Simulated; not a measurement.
Si$_{2}$N$_{2}$H$_{9}$Cl: geometry relaxation (part 1 of 2)

System: Si$_{2}$N$_{2}$H$_{9}$Cl.
Method: RHF/6-31G*.

The input holds or restrains some coordinates. It belongs to a series of runs on one base structure; here: pulled along the bonds that form and break, towards end B.

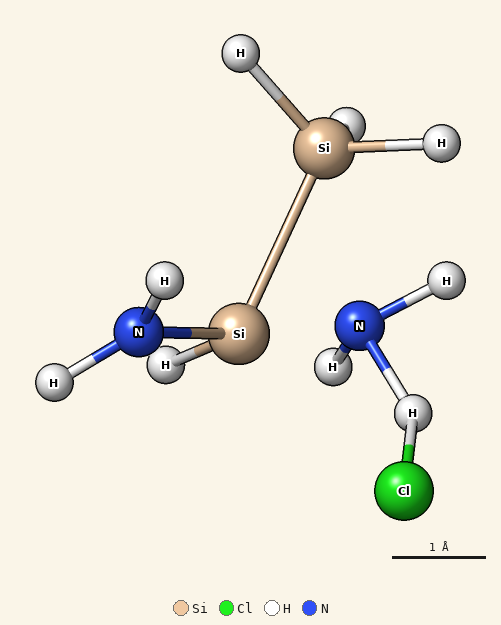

Fig. 1: The input geometry (ball-and-stick view, seen at a tilt).

**The input**
```yaml
crystal:
  periodic: [false, false, false]
  atoms:
    - { symbol: Si, position_ang: [0.0, 0.0, 0.0] }
    - { symbol: Cl, position_ang: [0.0, 0.0, 2.48] }
    - { symbol: Si, position_ang: [2.0935, 0.0, -0.7393] }
    - { symbol: H, position_ang: [2.5508, -1.3762, -0.9079] }
    - { symbol: H, position_ang: [2.1573, 0.6939, -2.0222] }
    - { symbol: H, position_ang: [2.951, 0.6823, 0.2255] }
    - { symbol: "N", position_ang: [-0.8572, 1.4851, -0.6061] }
    - { symbol: H, position_ang: [-1.8773, 1.43, -0.8888] }
    - { symbol: H, position_ang: [-0.3367, 2.4058, -0.6766] }
    - { symbol: H, position_ang: [-0.6877, -1.1914, -0.4862] }
    - { symbol: "N", position_ang: [1.1065, -1.6802, 0.6685] }
    - { symbol: H, position_ang: [0.6674, -2.6449, 0.6516] }
    - { symbol: H, position_ang: [2.0989, -1.5558, 1.0196] }
    - { symbol: H, position_ang: [0.7757, -1.178, 1.8139] }
basis:
  gaussian: { orbitals: "6-31G*" }
hamiltonian:
  xc: hf
relax:
  f_tol: 0.15
  max_steps: 25
  restrain:
    - { distance: [0, 10], at: 1.82, k: 30.0 }
    - { distance: [13, 1], at: 1.37, k: 30.0 }
    - { distance: [0, 1], at: 3.33, k: 30.0 }
    - { distance: [13, 10], at: 2.26, k: 30.0 }
```

Machine: 2 threads of Intel Xeon (Granite Rapids), 32 GiB of memory available, shared host.

Run as:
```bash
dft run input.yaml --threads 2 --pin off --max-ram 3072MiB --backend cpu --events-out ev --progress --plain --runs-dir out
```

**What the program printed**
```
The last accepted step is kept in [file] (removed where the run ends without a failure and the disk answers)
Engine: dft, x86_64-unknown-linux-gnu
Functional definition: HF
  exchange = exact_x
  correlation = 0
1160 factors; integrals over basis functions are off by at most 6.3e-4 eV
mean field evaluation 1: about -31325.2092 eV, gradient 3.8e1 eV
mean field evaluation 2: about -31325.3234 eV, gradient 3.8e1 eV
mean field evaluation 4: about -31328.9649 eV, gradient 3.8e0 eV
mean field evaluation 8: about -31329.0277 eV, gradient 2.3e-1 eV
mean field -31329.02816871 eV, -1151.3205496221 hartree, gradient 6.6e-5 eV, S^2 0.000000; 0 other end points of the search recorded, 0 dependent functions left out
the calculation of the forces begins
reference -31329.02816871 eV, -1151.3205496221 hartree; 34, 34 occupied and 71, 71 virtual orbitals, 1160 factors
relax step   1: F+E_penalty+E_count = -31329.02816871 eV  Δ(F+E_penalty+E_count) = +0.000e0 eV  max|allowed force component| = 6.748e0 eV/Å  E_restraint = 26.73484702 eV  max|allowed force component, restraints' pulls added| = 2.470e1 eV/Å  Δτ_max = 0.0000 Å  (37 SCF iters, accepted)
  distance Si 0 - N 10 = 2.1200 Å
  distance H 13 - Cl 1 = 1.5598 Å
  distance Si 0 - Cl 1 = 2.4800 Å
  distance H 13 - N 10 = 1.2937 Å
these checks for a lower state are left out or cut short: starts, cluster_reference, orbital_swaps, neighbouring_geometries, increment
1160 factors; integrals over basis functions are off by at most 6.3e-4 eV
mean field evaluation 16: about -31328.3066 eV, gradient 1.3e-2 eV
mean field -31328.45484494 eV, -1151.2994803622 hartree, gradient 3.1e-5 eV, S^2 0.000000; 0 other end points of the search recorded, 0 dependent functions left out
[... from here on the field's lines of each further geometry are left out, up to the last ...]
relax step   2: F+E_penalty+E_count = -31328.45484494 eV  Δ(F+E_penalty+E_count) = +5.733e-1 eV  max|allowed force component| = 5.097e0 eV/Å  E_restraint = 11.68082610 eV  max|allowed force component, restraints' pulls added| = 1.902e1 eV/Å  Δτ_max = 0.1949 Å  (40 SCF iters, accepted)
relax step   3: F+E_penalty+E_count = -31328.45488798 eV  Δ(F+E_penalty+E_count) = -4.304e-5 eV  max|allowed force component| = 4.635e0 eV/Å  E_restraint = 3.60065220 eV  max|allowed force component, restraints' pulls added| = 1.064e1 eV/Å  Δτ_max = 0.1948 Å  (35 SCF iters, accepted)
relax step   4: F+E_penalty+E_count = -31329.33754412 eV  Δ(F+E_penalty+E_count) = -8.827e-1 eV  max|allowed force component| = 3.824e0 eV/Å  E_restraint = 0.60180654 eV  max|allowed force component, restraints' pulls added| = 3.456e0 eV/Å  Δτ_max = 0.1944 Å  (35 SCF iters, accepted)
relax step   5: F+E_penalty+E_count = -31330.90900750 eV  Δ(F+E_penalty+E_count) = -1.571e0 eV  max|allowed force component| = 2.110e0 eV/Å  E_restraint = 0.08200895 eV  max|allowed force component, restraints' pulls added| = 1.242e0 eV/Å  Δτ_max = 0.1979 Å  (34 SCF iters, accepted)
relax step   6: F+E_penalty+E_count = -31331.89979745 eV  Δ(F+E_penalty+E_count) = -9.908e-1 eV  max|allowed force component| = 1.612e0 eV/Å  E_restraint = 0.06000938 eV  max|allowed force component, restraints' pulls added| = 8.709e-1 eV/Å  Δτ_max = 0.1948 Å  (33 SCF iters, accepted)
relax step   7: F+E_penalty+E_count = -31332.42416656 eV  Δ(F+E_penalty+E_count) = -5.244e-1 eV  max|allowed force component| = 1.874e0 eV/Å  E_restraint = 0.05208300 eV  max|allowed force component, restraints' pulls added| = 1.170e0 eV/Å  Δτ_max = 0.1950 Å  (31 SCF iters, accepted)
relax step   8: F+E_penalty+E_count = -31332.73467778 eV  Δ(F+E_penalty+E_count) = -3.105e-1 eV  max|allowed force component| = 1.668e0 eV/Å  E_restraint = 0.06128093 eV  max|allowed force component, restraints' pulls added| = 5.400e-1 eV/Å  Δτ_max = 0.1950 Å  (30 SCF iters, accepted)
relax step   9: F+E_penalty+E_count = -31332.87410557 eV  Δ(F+E_penalty+E_count) = -1.394e-1 eV  max|allowed force component| = 1.915e0 eV/Å  E_restraint = 0.05489193 eV  max|allowed force component, restraints' pulls added| = 9.440e-1 eV/Å  Δτ_max = 0.2000 Å  (30 SCF iters, accepted)
relax step  10: F+E_penalty+E_count = -31333.02851935 eV  Δ(F+E_penalty+E_count) = -1.544e-1 eV  max|allowed force component| = 1.682e0 eV/Å  E_restraint = 0.06661478 eV  max|allowed force component, restraints' pulls added| = 5.810e-1 eV/Å  Δτ_max = 0.1993 Å  (31 SCF iters, accepted)
relax step  11: F+E_penalty+E_count = -31333.10216579 eV  Δ(F+E_penalty+E_count) = -7.365e-2 eV  max|allowed force component| = 1.592e0 eV/Å  E_restraint = 0.06659687 eV  max|allowed force component, restraints' pulls added| = 3.565e-1 eV/Å  Δτ_max = 0.1999 Å  (31 SCF iters, accepted)
relax step  12: F+E_penalty+E_count = -31333.13603308 eV  Δ(F+E_penalty+E_count) = -3.387e-2 eV  max|allowed force component| = 2.127e0 eV/Å  E_restraint = 0.05095926 eV  max|allowed force component, restraints' pulls added| = 1.637e0 eV/Å  Δτ_max = 0.1950 Å  (31 SCF iters, accepted)
relax step  13: F+E_penalty+E_count = -31333.22509874 eV  Δ(F+E_penalty+E_count) = -8.907e-2 eV  max|allowed force component| = 1.839e0 eV/Å  E_restraint = 0.05646681 eV  max|allowed force component, restraints' pulls added| = 1.144e0 eV/Å  Δτ_max = 0.1949 Å  (30 SCF iters, accepted)
relax step  14: F+E_penalty+E_count = -31333.29529560 eV  Δ(F+E_penalty+E_count) = -7.020e-2 eV  max|allowed force component| = 1.620e0 eV/Å  E_restraint = 0.05224138 eV  max|allowed force component, restraints' pulls added| = 7.496e-1 eV/Å  Δτ_max = 0.2000 Å  (31 SCF iters, accepted)
relax step  15: F+E_penalty+E_count = -31333.34379189 eV  Δ(F+E_penalty+E_count) = -4.850e-2 eV  max|allowed force component| = 1.452e0 eV/Å  E_restraint = 0.05135602 eV  max|allowed force component, restraints' pulls added| = 5.548e-1 eV/Å  Δτ_max = 0.2000 Å  (31 SCF iters, accepted)
relax step  16: F+E_penalty+E_count = -31333.32918098 eV  Δ(F+E_penalty+E_count) = +1.461e-2 eV  max|allowed force component| = 1.552e0 eV/Å  E_restraint = 0.03317014 eV  max|allowed force component, restraints' pulls added| = 1.113e0 eV/Å  Δτ_max = 0.1936 Å  (30 SCF iters, accepted)
relax step  17: F+E_penalty+E_count = -31333.39282820 eV  Δ(F+E_penalty+E_count) = -6.365e-2 eV  max|allowed force component| = 1.045e0 eV/Å  E_restraint = 0.06195416 eV  max|allowed force component, restraints' pulls added| = 5.047e-1 eV/Å  Δτ_max = 0.2000 Å  (30 SCF iters, accepted)
relax step  18: F+E_penalty+E_count = -31333.40489574 eV  Δ(F+E_penalty+E_count) = -1.207e-2 eV  max|allowed force component| = 1.289e0 eV/Å  E_restraint = 0.05650212 eV  max|allowed force component, restraints' pulls added| = 1.802e-1 eV/Å  Δτ_max = 0.2000 Å  (29 SCF iters, accepted)
relax step  19: F+E_penalty+E_count = -31333.40845329 eV  Δ(F+E_penalty+E_count) = -3.558e-3 eV  max|allowed force component| = 1.231e0 eV/Å  E_restraint = 0.05415783 eV  max|allowed force component, restraints' pulls added| = 1.263e-1 eV/Å  Δτ_max = 0.1996 Å  (30 SCF iters, accepted)
relax step  20: F+E_penalty+E_count = -31333.34775682 eV  Δ(F+E_penalty+E_count) = +6.070e-2 eV  max|allowed force component| = 1.982e0 eV/Å  E_restraint = 0.03045078 eV  max|allowed force component, restraints' pulls added| = 1.599e0 eV/Å  Δτ_max = 0.1849 Å  (31 SCF iters, rejected (line search))
relax step  21: F+E_penalty+E_count = -31333.40796430 eV  Δ(F+E_penalty+E_count) = +4.890e-4 eV  max|allowed force component| = 1.440e0 eV/Å  E_restraint = 0.04789764 eV  max|allowed force component, restraints' pulls added| = 4.309e-1 eV/Å  Δτ_max = 0.0899 Å  (30 SCF iters, accepted)
relax step  22: F+E_penalty+E_count = -31333.43088297 eV  Δ(F+E_penalty+E_count) = -2.292e-2 eV  max|allowed force component| = 1.075e0 eV/Å  E_restraint = 0.06771883 eV  max|allowed force component, restraints' pulls added| = 3.422e-1 eV/Å  Δτ_max = 0.1000 Å  (31 SCF iters, accepted)
relax step  23: F+E_penalty+E_count = -31333.39695104 eV  Δ(F+E_penalty+E_count) = +3.393e-2 eV  max|allowed force component| = 1.250e0 eV/Å  E_restraint = 0.05759720 eV  max|allowed force component, restraints' pulls added| = 4.715e-1 eV/Å  Δτ_max = 0.1418 Å  (30 SCF iters, rejected (line search))
the calculation of the forces begins
reference -31333.42744206 eV, -1151.4822199358 hartree; 34, 34 occupied and 71, 71 virtual orbitals, 1160 factors
relax step  24: F+E_penalty+E_count = -31333.42744206 eV  Δ(F+E_penalty+E_count) = +3.441e-3 eV  max|allowed force component| = 1.249e0 eV/Å  E_restraint = 0.05759979 eV  max|allowed force component, restraints' pulls added| = 2.958e-2 eV/Å  Δτ_max = 0.0654 Å  (31 SCF iters, accepted)
```

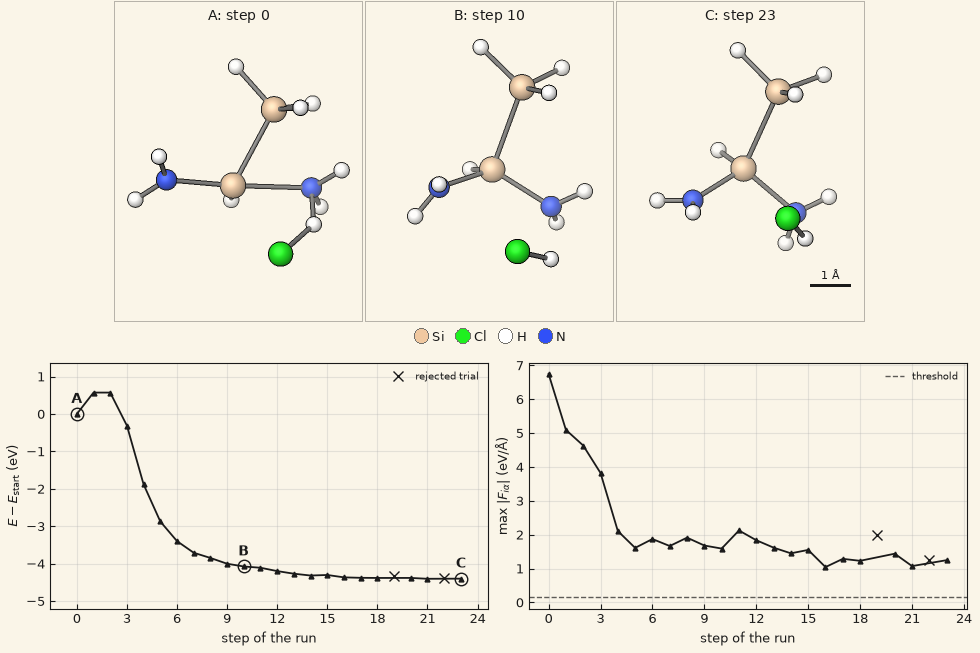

Fig. 2: Frames of the restrained relaxation (ball-and-stick view, seen at a tilt) above the curves, on which the letters mark them (the first geometry is step 0 here and step 1 in the log).

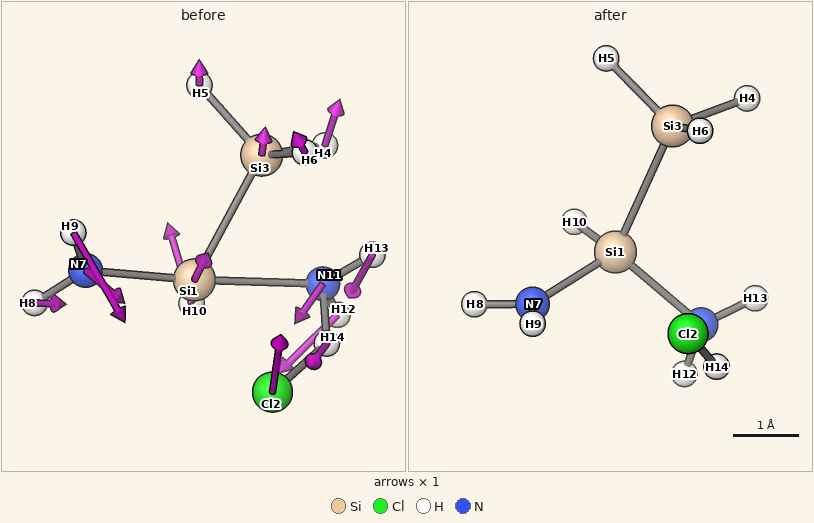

Fig. 3: Before (left) and after (right) the restrained relaxation, at one scale (ball-and-stick view, seen at a tilt). The pink arrows give the displacements, at true length. The largest move after the best rigid fit is that of H9, 1.67 Å. Largest moves by element: H 1.67 Å, Cl 1.42 Å, N 0.90 Å, Si 0.72 Å. Among the contacts that change: N11–H14 1.294 → 2.251 Å, Si1–N11 2.120 → 1.792 Å, Cl2–H14 1.560 → 1.321 Å, Si1–Si3 2.220 → 2.355 Å. Among the angles that change: N7–Si1–N11 176.6° → 111.1°, Si3–Si1–N11 67.2° → 109.4°, H10–Si1–N11 72.8° → 109.9°. Over 23 geometry steps the energy falls by 4.399 eV. Largest force component: 6.7 eV/Å at the start, 1.2 eV/Å at the end. The line search rejected the trial steps at points 19, 22 (counted from 0) and went back. (Atoms are counted from 1 in the order of the input.)

```
  distance Si 0 - N 10 = 1.7916 Å
  distance H 13 - Cl 1 = 1.3207 Å
  distance Si 0 - Cl 1 = 3.3527 Å
  distance H 13 - N 10 = 2.2506 Å
1160 factors; integrals over basis functions are off by at most 7.8e-4 eV
mean field -31333.42744206 eV, -1151.4822199358 hartree, gradient 2.0e-5 eV, S^2 0.000000; 1 other end points of the search recorded, 0 dependent functions left out
the calculation of the forces begins
reference -31333.42744206 eV, -1151.4822199358 hartree; 34, 34 occupied and 71, 71 virtual orbitals, 1160 factors
Total energy: -31333.42744206 eV, -1151.4822199358 hartree
Atom 0 at     0.281014    -0.481770    -0.455519 Å, force    -0.131210    -0.916931    -0.006005 eV/Å
Atom 1 at     1.059300     1.008133     2.445295 Å, force    -0.220456    -1.134936     0.637170 eV/Å
Atom 2 at     2.449075     0.266678    -0.990749 Å, force     0.009065    -0.013969    -0.019958 eV/Å
Atom 3 at     3.324950    -0.918951    -1.164788 Å, force    -0.002519     0.007342     0.005079 eV/Å
Atom 4 at     2.368226     0.950268    -2.302240 Å, force     0.000962     0.000813     0.000965 eV/Å
Atom 5 at     3.096722     1.178655    -0.031651 Å, force    -0.006872     0.003664    -0.000034 eV/Å
Atom 6 at    -0.942002     0.658307    -0.083289 Å, force     0.001775     0.002067    -0.010798 eV/Å
Atom 7 at    -1.701892     0.796626    -0.712851 Å, force     0.005434     0.001967    -0.001625 eV/Å
Atom 8 at    -0.877322     1.365215     0.613799 Å, force    -0.000021     0.000765     0.002798 eV/Å
Atom 9 at    -0.216537    -1.069752    -1.727066 Å, force     0.004268     0.000098     0.005485 eV/Å
Atom 10 at     0.384680    -1.751772     0.803896 Å, force     0.005129     0.808334    -0.395104 eV/Å
Atom 11 at    -0.461155    -2.269692     0.947353 Å, force    -0.004001    -0.005807     0.003118 eV/Å
Atom 12 at     1.151567    -2.391765     0.726969 Å, force    -0.002939    -0.002799     0.003089 eV/Å
Atom 13 at     0.725574    -0.269580     2.462841 Å, force     0.341388     1.249391    -0.224181 eV/Å
Dipole moment:    -0.331148    -0.328081    -0.048020 e Å
```

**Trajectory as extended XYZ (Å, eV, eV/Å), 24 frames, from step=1 to step=24**
```
14
Properties=species:S:1:pos:R:3:forces:R:3 step=1 energy=-31329.02817
Si    0.0000    0.0000    0.0000   -1.2853   1.8334  -1.0916
Cl    0.0000    0.0000    2.4800   -1.3358   2.0565   0.0809
Si    2.0935    0.0000   -0.7393    1.0516   0.9689  -1.5103
H     2.5508   -1.3762   -0.9079    0.6136   0.3352  -0.9612
H     2.1573    0.6939   -2.0222    0.3838   0.4457  -0.4496
H     2.9510    0.6823    0.2255    0.4700   0.0783   0.3127
N    -0.8572    1.4851   -0.6061   -0.1368  -0.8964   0.4246
H    -1.8773    1.4300   -0.8888    2.5376   0.8289   0.8020
H    -0.3367    2.4058   -0.6766   -1.8250  -2.1417   0.1256
H    -0.6877   -1.1914   -0.4862   -1.2614   0.6270  -0.0139
N     1.1065   -1.6802    0.6685    0.0442  -1.0353   6.7475
H     0.6674   -2.6449    0.6516    1.9206   1.6688   0.1272
H     2.0989   -1.5558    1.0196   -1.6881  -2.0375  -1.1938
H     0.7757   -1.1780    1.8139    0.5110  -2.7317  -3.4002
14
Properties=species:S:1:pos:R:3:forces:R:3 step=2 energy=-31328.45485
Si    0.0409   -0.0506   -0.1637   -1.4458   1.5296  -0.5907
Cl   -0.0030    0.0043    2.6748    0.2976  -0.4071  -0.2058
Si    2.1238    0.0123   -0.7673    2.0741   0.4822  -1.5203
H     2.5625   -1.3704   -0.9252    0.9175   0.5392  -1.1413
H     2.1655    0.7048   -2.0357    0.5431   0.6762  -0.7387
H     2.9587    0.6836    0.2294    0.2593   0.1573   0.2341
N    -0.8546    1.4685   -0.6008    0.4588  -1.4469   0.3680
H    -1.8533    1.4386   -0.8792    1.6834   0.5396   0.6889
H    -0.3564    2.3808   -0.6740   -1.2989  -1.6481   0.1623
H    -0.7186   -1.1998   -0.4984   -1.6772   0.0031  -0.5577
N     1.1107   -1.6834    0.5567   -0.3044  -0.5989   5.0971
H     0.6873   -2.6321    0.6452    1.1858   1.2636   0.0060
H     2.0726   -1.5835    0.9954   -1.9375  -1.4226  -1.0127
H     0.7062   -1.1026    1.9748   -0.7557   0.3328  -0.7891
14
Properties=species:S:1:pos:R:3:forces:R:3 step=3 energy=-31328.45489
Si    0.0697   -0.1011   -0.2698   -1.1240   1.3170  -0.0923
Cl    0.0040   -0.0073    2.8028    0.6997  -1.0867  -0.2528
Si    2.1578    0.0174   -0.7903    2.2635   0.4747  -1.6086
H     2.5799   -1.3629   -0.9441    1.3076   0.5604  -1.2452
H     2.1750    0.7162   -2.0482    0.7231   0.8019  -0.9051
H     2.9613    0.6870    0.2326    0.2132   0.2511   0.2197
N    -0.8436    1.4435   -0.5959    0.5204  -1.4519   0.2773
H    -1.8366    1.4418   -0.8694    1.3605   0.2744   0.6552
H    -0.3682    2.3602   -0.6704   -0.9372  -1.5109   0.1872
H    -0.7471   -1.2062   -0.5106   -2.0474  -0.4113  -0.9363
N     1.1092   -1.6836    0.4306   -0.1218  -1.0029   4.6348
H     0.6946   -2.6168    0.6426    0.5977   1.3490  -0.1503
H     2.0396   -1.5958    0.9804   -2.4150  -0.8455  -1.4269
H     0.6466   -1.0219    2.1417   -1.0403   1.2806   0.6433
14
Properties=species:S:1:pos:R:3:forces:R:3 step=4 energy=-31329.33754
Si    0.0986   -0.1649   -0.3298   -0.7444   0.7979  -0.0009
Cl   -0.0038    0.0039    2.9235    0.1849  -0.2638   0.2456
Si    2.2174    0.0308   -0.8375    1.3511   0.7941  -1.3290
H     2.6411   -1.3416   -0.9942    1.2942   0.3278  -1.0148
H     2.2087    0.7484   -2.0843    0.8769   0.7888  -0.8836
H     2.9674    0.6980    0.2357    0.2048   0.1934   0.0634
N    -0.8228    1.3955   -0.5879    0.7429  -1.5875   0.3403
H    -1.8018    1.4348   -0.8466    0.5949  -0.1162   0.5068
H    -0.3823    2.3100   -0.6611   -0.2679  -0.9365   0.2117
H    -0.8138   -1.2148   -0.5485   -1.7473  -0.1865  -1.0119
N     1.0755   -1.6766    0.3701   -0.4418  -0.5206   3.8240
H     0.6934   -2.5789    0.6394   -0.3511   0.4419  -0.1530
H     1.9580   -1.6111    0.9304   -1.2933  -0.1595  -1.0554
H     0.6065   -0.9629    2.3226   -0.4041   0.4266   0.2566
14
Properties=species:S:1:pos:R:3:forces:R:3 step=5 energy=-31330.90901
Si    0.1080   -0.2363   -0.3301   -0.2094  -0.5892  -0.6721
Cl   -0.0575    0.0932    3.0036    0.6807  -1.0439  -0.0812
Si    2.2665    0.0899   -0.9388    0.3049   0.4454  -0.5639
H     2.7805   -1.2662   -1.1126    0.6074   0.1830  -0.4894
H     2.3299    0.8441   -2.1783    0.6100   0.5460  -0.4271
H     2.9814    0.7196    0.2019    0.1130   0.1057  -0.2118
N    -0.7781    1.2946   -0.5583    0.4278  -0.7234   0.3560
H    -1.7578    1.3715   -0.7792    0.2831  -0.3976   0.4508
H    -0.3568    2.2080   -0.6214    0.1092  -0.5435   0.2578
H    -0.9409   -1.1894   -0.6577   -0.5872   0.2053  -0.6534
N     0.9720   -1.6775    0.4462   -0.0440   0.2945   2.1104
H     0.6132   -2.5880    0.6670   -0.6530   0.1726  -0.0277
H     1.8980   -1.6431    0.8807   -0.7915   0.1369  -0.5394
H     0.5838   -0.9498    2.5090   -0.8510   1.2081   0.4909
```

Timing: the run behind this (14 atoms in its input) needed 38 s (wall time) on 2 threads of Intel Xeon 6975P-C (Granite Rapids). The machine was shared with other jobs. The program was a development build.
